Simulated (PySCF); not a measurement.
| atom | x (Å) | y (Å) | z (Å) |
| --- | --- | --- | --- |
| In | 0.0216 | 0.5705 | -0.0057 |
| C | 2.0875 | -0.0881 | 0.1774 |
| C | 2.4173 | -1.3041 | -0.6820 |
| H | 2.2426 | -0.3141 | 1.2460 |
| H | 2.7480 | 0.7601 | -0.0609 |
| H | 3.4627 | -1.6292 | -0.5417 |
| H | 1.7777 | -2.1671 | -0.4399 |
| H | 2.2899 | -1.1004 | -1.7573 |
| C | -1.0250 | 2.3241 | -0.7464 |
| C | -2.5225 | 2.2868 | -0.4719 |
| H | -0.8171 | 2.3779 | -1.8285 |
| H | -0.5515 | 3.2146 | -0.3012 |
| H | -3.0384 | 3.1644 | -0.8983 |
| H | -2.9973 | 1.3898 | -0.8999 |
| H | -2.7427 | 2.2733 | 0.6071 |
| S | -1.6095 | -1.0407 | 0.7813 |
| C | -0.6131 | -2.4472 | 1.3790 |
| H | -0.3257 | -3.1114 | 0.5514 |
| H | -1.2351 | -3.0207 | 2.0808 |
| H | 0.2932 | -2.1242 | 1.9102 |

Geometry: PBE0-D3(BJ)/def2-SVP; core potentials replace the inner electrons of In.

These are results of PySCF, CAM-B3LYP/def2-SVPD, SCF density, gas phase, scalar-relativistic core potentials on the heavy atoms, not measurements.

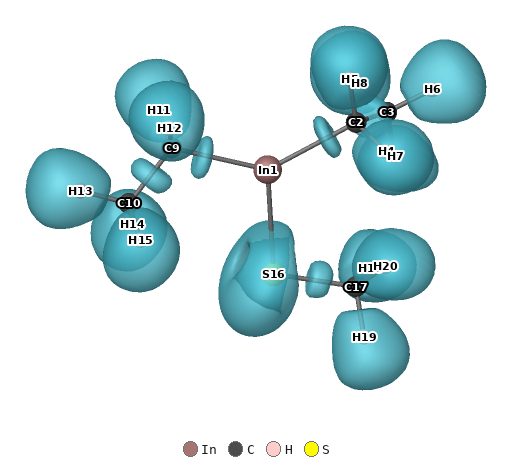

C5H13InS (InEt2(SMe)). Isosurface of the ELF at 0.8 (cyan), seen at a tilt. Core shells and regions of very low density are left out.

### What do the ELF domains correspond to?

The surface consists of two regions between bonded C–C atoms (shared pairs), one region between bonded C–S atoms (shared pairs), 13 regions around hydrogen nuclei, two lobes of the valence shell of C pointing towards In (polar bonds) and one region wrapped around S (its valence shell).

Values along some short contacts:
C–C (1.52 Å): the ELF peaks at about 0.95 between the atoms, as expected for a shared electron pair. C–S (1.82 Å): the ELF peaks at about 0.95 between the atoms (a covalent bond).

Cost: the TDDFT CAM-B3LYP/def2-SVPD run behind this (20 atoms in its input) took 4.7 min of wall time on one thread of Intel Xeon at 2.5 GHz, with a peak memory of 1.6 GiB. The host was shared with other jobs, which can slow a run.
